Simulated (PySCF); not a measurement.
Run report: C3H4F3NO, NMR shielding calculation

C3H4F3NO, computed with GIAO wB97X-D/pcSseg-1 NMR shielding, non-relativistic, IEF-PCM chloroform (PySCF 2.14.0).

The geometry comes from this level: PBE0-D3(BJ)/def2-SVP. Figures and captions count atoms from 1; the log counts them from 0 in places.

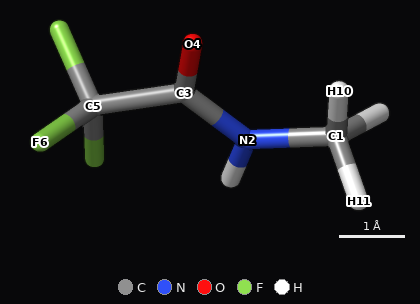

*The input geometry (stick view, seen at a tilt; atoms are numbered from 1 in the order of the input).*

Bond lengths as drawn: C–C 1.54 Å, C–F 1.32 to 1.34 Å, C–H 1.10 Å, C–N 1.35 to 1.44 Å, C–O 1.21 Å and H–N 1.01 Å.

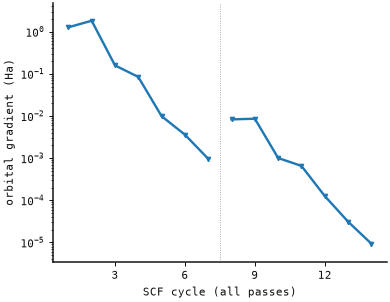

*Convergence of the self-consistent field: orbital gradient against the SCF cycle. The dotted line marks the change from a coarse to the final integration grid.*

The first 7 cycles use a coarse grid, the final grid takes over at cycle 8, and the field converges after 14 cycles in all.

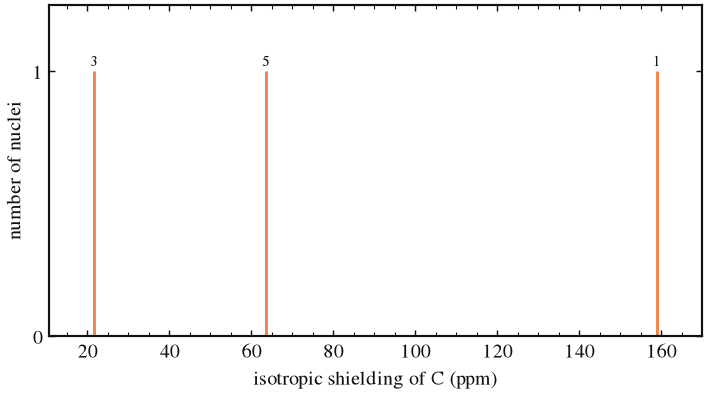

*Isotropic shieldings of the carbon nuclei in this fixed geometry, labelled by atom number; shielding grows to the right, so chemical shift grows to the left.*

The least shielded is C3 (21.6 ppm), the most shielded C1 (158.9 ppm).

The input and output of the run follow.

### The input
```
{"job": {"xc": "wB97X-D", "basis": "pcSseg-1", "solvent": "chloroform", "kind": "nmr", "pop": true}, "charge": 0, "multiplicity": 1}
C     -1.837506    -0.487255     0.390733
N     -0.540535    -0.249493    -0.187115
C      0.279952     0.714313     0.275801
O      0.055656     1.469895     1.192076
C      1.617289     0.827550    -0.484366
F      1.692123     1.999094    -1.101862
F      2.632627     0.727779     0.359403
F      1.757185    -0.133835    -1.414521
H     -1.915449    -1.509307     0.793382
H     -1.972649     0.229046     1.211536
H     -2.638889    -0.335532    -0.349441
H     -0.220586    -0.821683    -0.957718
```

The first line tells a small driver script what to run in PySCF; the rest is the geometry in Å.

Launched with:
```bash
OMP_NUM_THREADS=1 python <driver script> task.json out
```

### Log
```
coarse grid: 11144 points
cycle   1  E = -545.6781020456  dE =  1.618e+00  |g| = 1.272e+00  |ddm| = 3.012e+00
cycle   2  E = -545.4279441972  dE =  2.502e-01  |g| = 1.818e+00  |ddm| = 1.784e+00
cycle   3  E = -545.9687300332  dE = -5.408e-01  |g| = 1.589e-01  |ddm| = 1.105e+00
cycle   4  E = -545.9721773436  dE = -3.447e-03  |g| = 8.444e-02  |ddm| = 1.294e-01
cycle   5  E = -545.9733472565  dE = -1.170e-03  |g| = 9.899e-03  |ddm| = 4.975e-02
cycle   6  E = -545.9733686884  dE = -2.143e-05  |g| = 3.609e-03  |ddm| = 1.014e-02
cycle   7  E = -545.9733721345  dE = -3.446e-06  |g| = 9.637e-04  |ddm| = 4.405e-03
final grid: 112128 points
cycle   8  E = -546.0486524481  dE = -1.490e-04  |g| = 8.305e-03  |ddm| = 3.423e-02
cycle   9  E = -546.0486529151  dE = -4.670e-07  |g| = 8.623e-03  |ddm| = 9.258e-03
cycle  10  E = -546.0486640121  dE = -1.110e-05  |g| = 1.008e-03  |ddm| = 4.339e-03
cycle  11  E = -546.0486641672  dE = -1.551e-07  |g| = 6.546e-04  |ddm| = 9.525e-04
cycle  12  E = -546.0486642412  dE = -7.407e-08  |g| = 1.263e-04  |ddm| = 5.840e-04
cycle  13  E = -546.0486642454  dE = -4.190e-09  |g| = 3.115e-05  |ddm| = 1.382e-04
cycle  14  E = -546.0486642459  dE = -4.758e-10  |g| = 9.343e-06  |ddm| = 7.826e-05
converged SCF energy = -546.0486642459

GIAO shielding tensors (ppm)
atom      isotropic    diamagn.    paramagn.     s11        s22        s33       span
  0 C      158.888     243.761     -84.873    131.160    160.676    184.828     53.668
  1 N      140.747     330.515    -189.768     27.155    187.574    207.513    180.358
  2 C       21.589     249.092    -227.503    -72.699     52.389     85.076    157.775
  3 O      -20.551     401.914    -422.465   -280.056   -161.555    379.959    660.014
  4 C       63.592     243.717    -180.125     50.809     61.875     78.091     27.282
  5 F      268.288     469.478    -201.190    192.353    264.842    347.670    155.317
  6 F      270.912     469.866    -198.954    195.642    269.498    347.594    151.952
  7 F      278.004     475.981    -197.977    193.651    273.104    367.257    173.605
  8 H       28.710      27.925       0.785     23.436     26.718     35.978     12.543
  9 H       27.468      28.909      -1.441     23.045     27.728     31.631      8.586
 10 H       28.717      27.495       1.221     23.425     26.720     36.005     12.580
 11 H       25.311      34.583      -9.272     17.530     28.434     29.968     12.438
```

### Key numbers

```tsv
quantity	value
outcome	converged
total energy	−546.048664 hartree
HOMO	−9.86 eV
LUMO	1.65 eV
dipole moment	5.05 D
isotropic shielding, C	21.6 to 158.9 ppm
isotropic shielding, N	140.7 ppm
isotropic shielding, O	−20.6 ppm
isotropic shielding, F	268.3 to 278.0 ppm
isotropic shielding, H	25.3 to 28.7 ppm
hardware	1 CPU thread, shared host
wall time	21 s
peak memory	0.91 GiB
```

Hardware: one thread of Arm Neoverse V1. The machine was shared with other jobs.
